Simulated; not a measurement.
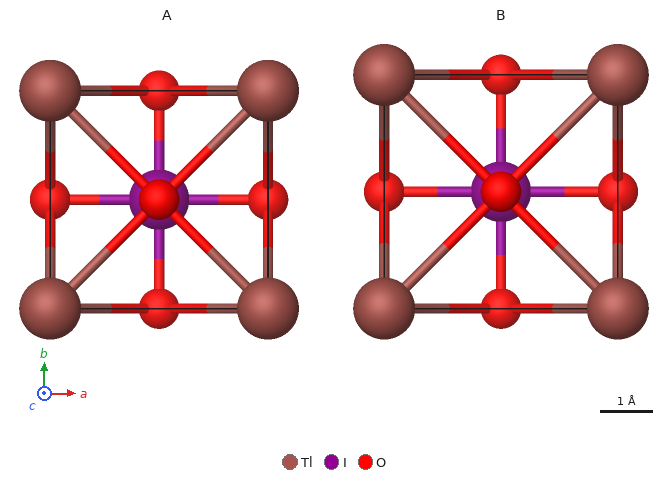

Two geometries of crystalline TlIO$_{3}$ (built on the KZnF3-221 type type), drawn at one scale. One is the start of a relaxation, the other its converged end. A ball-and-stick model of the cell of the calculation, seen along the c axis.

These are results of DFT, PBEsol, plane waves, PAW, not measurements. Set-up: plane-wave cutoff 420 eV; k-point mesh 6 × 6 × 6; occupations fermi dirac; smearing width 0.03 eV; no spin polarisation; cell and atoms relaxed; force threshold 0.01 eV/Å; at most 120 steps.

Which of the two is the end point?

Answer. Structure A is the relaxed one. After 5 accepted moves (7 points after the start) the energy has fallen by 205 meV per atom. All forces vanish by symmetry, so only the cell relaxes. Pressure: −15.06 GPa at the start and −0.01 GPa at the end. The SCF was repeated twice at an unchanged geometry on a basis and grid sized afresh for the cell, which shifted the energy by 4.0 meV per atom at most. No atom moves by more than 0.005 Å relative to the cell. Cell: a = b = c 4.503 → 4.198 Å (−6.8 %). Volume −19.0 %. Among the contacts that change: O–Tl 3.184 → 2.969 Å, I–O 2.252 → 2.099 Å. The space group stays Pm-3m (No. 221). Cost: 25 s on 2 threads of Intel(R) Xeon(R) Processor @ 2.50GHz (Skylake/Cascade Lake), on a shared host, peak memory 0.43 GiB.
